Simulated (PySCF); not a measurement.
# SnH2Cl (SMILES [Cl][SnH2]) at FCI/STO-6G

Aim: the vertical ionisation energy of SnH2Cl at FCI/STO-6G, from 2 runs. 

The results are computed with PySCF 2.14.0.

4 further runs of the same task are left out: 4 set aside as unsound or not needed.

## (1) The structure to begin with

SnH2Cl: 4 atoms, total charge 0, spin state doublet. SMILES: `[Cl][SnH2]`. Geometry: relaxed at PBE0-D4/def2-TZVP.

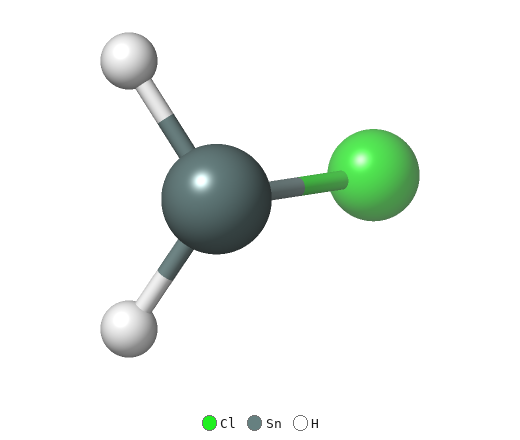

The structure, seen from a chosen angle (chlorine green, tin teal, hydrogen white).

## (2) The energy at FCI/STO-6G

File run.py:

```python
from pyscf import gto, mcscf

mol = gto.M(
    atom=[
    ('Cl', (-1.882600, 0.398400, -0.585000)),
    ('Sn', (0.380000, -0.179600, -0.397100)),
    ('H', (0.412500, -1.500000, 0.709600)),
    ('H', (1.145500, 1.221000, 0.252100)),
],
    verbose=3,
    charge=0,
    spin=1,
    basis='sto-6g',
    max_memory=1860,
)

calc0 = mol.ROHF()
calc0.conv_tol = 1e-10
calc0.kernel()
if not calc0.converged:
    calc0 = calc0.newton().run(calc0.mo_coeff, calc0.mo_occ)

cas = mcscf.CASCI(calc0, calc0.mo_coeff.shape[-1] - 23, (mol.nelec[0] - 23, mol.nelec[1] - 23))  # full CI above the frozen core
cas.fix_spin_(ss=0.75)
cas.kernel()
e_final = cas.e_tot
print('Final energy', e_final)
```

Command:

```console
$ OMP_NUM_THREADS=1 python run.py
```

What it wrote:

```text
converged SCF energy = -6453.52946350315
CASCI E = -6453.57643897104  E(CI) = -117.955552891798  S^2 = 0.7500000
Final energy -6453.57643897104
```

Wall time 22 s (1 thread of Arm Neoverse V2, shared host); peak memory 0.24 GiB.

## (3) The singlet cation

File input.py:

```python
from pyscf import gto, scf, mcscf
from pyscf import fci

molecule = gto.M(
    atom=[
    ('Cl', (-1.882600, 0.398400, -0.585000)),
    ('Sn', (0.380000, -0.179600, -0.397100)),
    ('H', (0.412500, -1.500000, 0.709600)),
    ('H', (1.145500, 1.221000, 0.252100)),
],
    verbose=3,
    basis='sto-6g',
    charge=1,
    max_memory=1860,
    spin=0,
)

mf = scf.RHF(molecule)
mf.conv_tol = 1e-10
mf.kernel()
if not mf.converged:
    mf = mf.newton().run(mf.mo_coeff, mf.mo_occ)

cas = mcscf.CASCI(mf, mf.mo_coeff.shape[-1] - 23, (molecule.nelec[0] - 23, molecule.nelec[1] - 23))  # full CI above the frozen core
cas.fcisolver = fci.direct_spin0.FCI(molecule)  # even spin states alone
cas.kernel()
print('<S^2> = %.4f' % cas.fcisolver.spin_square(cas.ci, cas.ncas, cas.nelecas)[0])
etot = cas.e_tot
print('Final energy', etot)
```

Command:

```console
$ OMP_NUM_THREADS=1 python input.py
```

What it wrote:

```text
converged SCF energy = -6453.29398795255
CASCI E = -6453.36108068951  E(CI) = -117.738778325881  S^2 = 0.0000000
<S^2> = 0.0000
Final energy -6453.361080689514
```

Wall time 51 s (1 thread of Arm Neoverse V2, shared host); peak memory 0.53 GiB.

## (4) What came out

Level: FCI/STO-6G, 23 core orbitals frozen.

```
                                                    quantity           value
                                doublet SnH2Cl: total energy  -6453.57644 Eh
        doublet SnH2Cl: dipole moment (Hartree–Fock density)          4.01 D
doublet SnH2Cl: correlation energy (23 core orbitals frozen)       -47.0 mEh
                                singlet cation: total energy  -6453.36108 Eh
         singlet cation: HOMO energy (Hartree–Fock orbitals)       -16.07 eV
         singlet cation: LUMO energy (Hartree–Fock orbitals)        -5.96 eV
       singlet cation: HOMO–LUMO gap (Hartree–Fock orbitals)        10.11 eV
singlet cation: correlation energy (23 core orbitals frozen)       -67.1 mEh
          vertical ionisation energy (to the singlet cation)        5.860 eV
```

In words: Removing an electron at fixed nuclei costs 5.86 eV (565 kJ/mol). Only the singlet of the ionised species was computed; a triplet could lie lower. In a minimal basis such a difference can be off by several eV, whatever the method. Relativity is left out (doublet SnH2Cl) although the molecule holds a heavy atom. Mulliken charges (singlet cation) of the mean-field density run from -0.25 on Cl1 to +1.33 on Sn2; they depend strongly on the basis. Relativity is left out (singlet cation) although the molecule holds a heavy atom.
